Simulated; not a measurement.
## Run report: BH2O (charge +1), single-point calculation

- system: BH2O, charge +1
- method: wB97M-V/STO-3G, RKS

The geometry is that of the parent species in another charge or spin state. The geometry comes from this level: PBE0-D4/def2-TZVP.

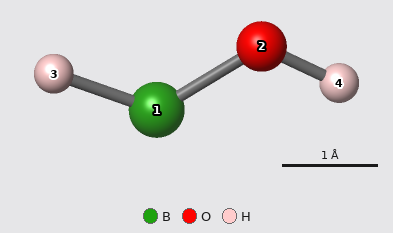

**Figure 1.** The input geometry (ball-and-stick view, seen at a tilt; atoms are numbered from 1 in the order of the input). Bond lengths as drawn: B–H 1.20 Å, B–O 1.33 Å and H–O 0.96 Å.

**Results in brief**

```json
{"quantity": "outcome", "value": "converged"}
{"quantity": "total energy", "value": "−99.607400 hartree"}
{"quantity": "basis functions", "value": "12"}
{"quantity": "SCF solution under orbital rotations", "value": "stable"}
{"quantity": "hardware", "value": "1 thread of Arm Neoverse V2, 24 GiB of memory available, shared host"}
{"quantity": "wall time", "value": "7.2 s"}
{"quantity": "peak memory", "value": "0.2 GiB"}
```

**The input**
```yaml
crystal:
  periodic: [false, false, false]
  atoms:
    - symbol: B
      position_ang: [-0.006100, -0.485500, 0.388300]
    - symbol: O
      position_ang: [0.119700, 0.544500, -0.448600]
    - symbol: H
      position_ang: [-1.064200, -1.032400, 0.540300]
    - symbol: H
      position_ang: [1.006100, 0.913200, -0.500300]
basis:
  gaussian: {orbitals: STO-3G}
total_charge: 1
hamiltonian: {xc: {name: wB97M-V}}
accuracy: high
```

Run as:
```bash
dft run run.yaml --threads 1 --pin off --max-ram 2610MiB --events-out events.jsonl --progress --plain --runs-dir runs
```

**The program's output**
```
Functional definition: wB97M-V
  name "wB97M-V"
  parameter omega = 0.3/bohr
  parameter cx = 0.15
  parameter cx01 = 1.007
  parameter cx10 = 0.259
  parameter css00 = 0.443
  parameter css04 = -1.437
  parameter css10 = -4.535
  parameter css20 = -3.390
  parameter css43 = 4.278
  parameter cos00 = 1.000
  parameter cos10 = 1.358
  parameter cos20 = 2.924
  parameter cos21 = -8.812
  parameter cos60 = -1.390
  parameter cos61 = 9.142
  parameter b = 6.0
  parameter c = 0.01
  gx(w, u) = 1 - cx + cx01*u + cx10*w
  gss(w, u) = css00 + css04*u^4 + css10*w + css20*w^2 + css43*w^4*u^3
  gos(w, u) = cos00 + cos10*w + (cos20 + cos21*u)*w^2 + (cos60 + cos61*u)*w^6
  exchange = spin_sum(e_x_unif_sr(omega)*gx(b97_w, b97_u_x)) + cx*exact_x_sr(omega) + exact_x_lr(omega)
  correlation = spin_sum(e_c_pw_mod_same_spin*gss(b97_w, b97_u_same))
      + integral(e_c_pw_mod_opposite_spin*gos(b97_w_opposite, b97_u_opposite)) + vv10(b, c)
187 factors; integrals over basis functions are off by at most 2.2e-8 eV
109 factors; integrals over basis functions are off by at most 1.0e-9 eV
mean field evaluation 1: about -2704.3063 eV, gradient 4.1e1 eV
mean field evaluation 2: about -2690.1610 eV, gradient 9.7e1 eV
mean field evaluation 4: about -2710.4901 eV, gradient 6.5e-1 eV
mean field evaluation 8: about -2710.4554 eV, gradient 6.5e-3 eV
mean field evaluation 16: about -2710.4554 eV, gradient 9.7e-8 eV
mean field -2710.45542535 eV, -99.6073996688 hartree, gradient 1.9e-8 eV, S^2 0.000000; 0 other end points of the search recorded, 0 dependent functions left out
reference -2710.45542736 eV, -99.6073997426 hartree; 7, 7 occupied and 5, 5 virtual orbitals, 187 factors
Total energy: -2710.45542736 eV, -99.6073997426 hartree
```
